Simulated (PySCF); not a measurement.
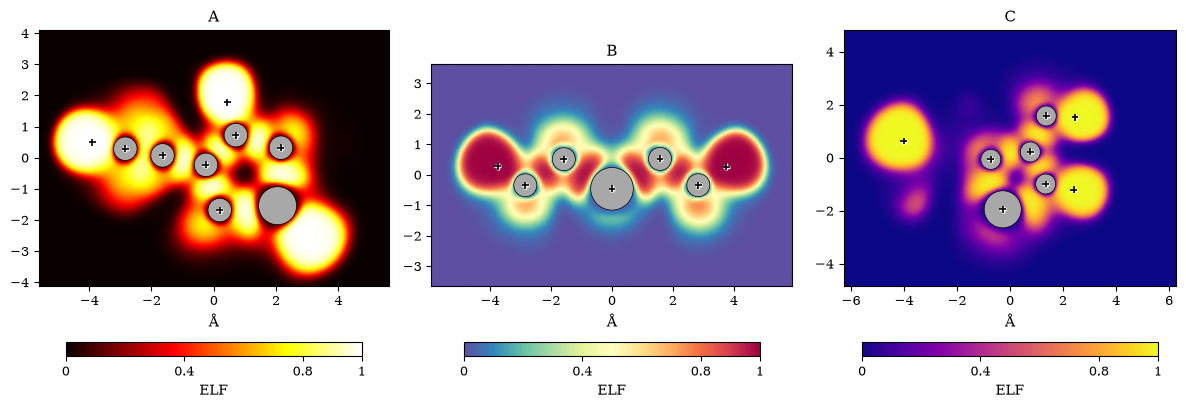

The electron localisation function of 3 systems, each on a plane through atoms (crosses mark nuclei in the plane; grey discs cover the cores).

These are results of PBE0/pcSseg-1, SCF density, gas phase, non-relativistic (PySCF), not measurements.

System 1: C$_{4}$H$_{10}$F$_{2}$Si (SiEt2F2), the plane of atoms C9, C10 and H13. Geometry: PBE0-D3(BJ)/def2-SVP.

| atom | x (Å) | y (Å) | z (Å) |
| --- | --- | --- | --- |
| Si | -0.2981 | -0.0094 | -0.1988 |
| C | -0.3942 | -0.0356 | 1.6540 |
| C | -1.8172 | 0.1046 | 2.1931 |
| H | 0.2539 | 0.7718 | 2.0383 |
| H | 0.0658 | -0.9785 | 1.9991 |
| H | -1.8381 | 0.0875 | 3.2932 |
| H | -2.2759 | 1.0483 | 1.8620 |
| H | -2.4593 | -0.7137 | 1.8340 |
| C | 1.4024 | -0.0517 | -0.9404 |
| C | 1.4212 | -0.0379 | -2.4680 |
| H | 1.9153 | -0.9481 | -0.5486 |
| H | 1.9608 | 0.8106 | -0.5342 |
| H | 2.4488 | -0.0579 | -2.8611 |
| H | 0.8884 | -0.9080 | -2.8810 |
| H | 0.9299 | 0.8639 | -2.8639 |
| F | -1.0732 | 1.3153 | -0.7380 |
| F | -1.1592 | -1.2618 | -0.7794 |

System 2: C$_{5}$H$_{11}$ClSi$_{2}$ (SMILES CC1=C[SiH2][C@H]1C[SiH2]Cl), the plane of atoms C1, C2 and C5. Geometry: GFN2-xTB.

```xyz
19

C    -1.9644    1.4208    0.8213
C    -1.4581    0.2588    0.0485
C    -2.0188   -0.4331   -0.9539
Si   -0.5708   -1.6119   -1.1692
C    -0.1122   -0.4040    0.2710
C     1.0802    0.5312    0.0941
Si    2.7513   -0.3459    0.2759
Cl    4.2275    1.0001   -0.0420
H    -1.3381    2.2957    0.6422
H    -1.9282    1.2045    1.8896
H    -2.9875    1.6610    0.5390
H    -2.9917   -0.2652   -1.3884
H     0.2397   -1.4855   -2.3795
H    -0.7346   -3.0147   -0.7908
H    -0.0580   -0.8604    1.2638
H     1.0176    1.3377    0.8334
H     1.0090    1.0113   -0.8862
H     2.9084   -1.4170   -0.7062
H     2.9189   -0.8738    1.6301
```

System 3: C$_{7}$H$_{10}$OSi, the plane of atoms C2, C3 and C9. Geometry: PBE0-D3(BJ)/def2-SVP.

```xyz
19

C     2.6394    2.4693    1.1024
C     1.8217    1.6698    0.6935
C     0.8605    0.7582    0.1645
C     0.4637   -0.3536    0.8272
C    -0.5823   -1.2465    0.2182
C    -1.9171   -1.1800    0.9727
Si   -0.6639   -0.5845   -1.5644
O     0.1153   -1.5388   -2.6906
C     0.2425    1.0352   -1.1924
H     3.3624    3.1708    1.4752
H     0.8782   -0.5834    1.8154
H    -0.2302   -2.2944    0.2254
H    -2.6527   -1.8762    0.5413
H    -1.7922   -1.4405    2.0364
H    -2.3512   -0.1681    0.9341
H    -2.0476   -0.4403   -2.0926
H     1.0630   -1.6556   -2.5785
H    -0.4379    1.9034   -1.1412
H     1.0080    1.2931   -1.9427
```

> Match each panel to its system.

Panel A is system 3, C$_{7}$H$_{10}$OSi: the plane holds C and H. C–C (1.21 Å): the ELF peaks at about 0.85 between the atoms (a multiple bond). Panel B is system 1, C$_{4}$H$_{10}$F$_{2}$Si: the plane holds Si, C and H. C–C (1.53 Å): the ELF peaks at about 0.95 between the atoms; localised, covalent bonding. Panel C is system 2, C$_{5}$H$_{11}$ClSi$_{2}$: the plane holds C, Si and H. C–C (1.34 Å): the ELF peaks at about 0.90 between the atoms; a multiple bond.

Time and hardware: 3 timed runs behind this (PBE0/pcSseg-1 NMR shielding; inputs of 17 to 19 atoms) needed 46 s to 2 min of wall time each, on one thread of Intel Xeon at 2.7 GHz. The hosts were shared, so the times are rough.
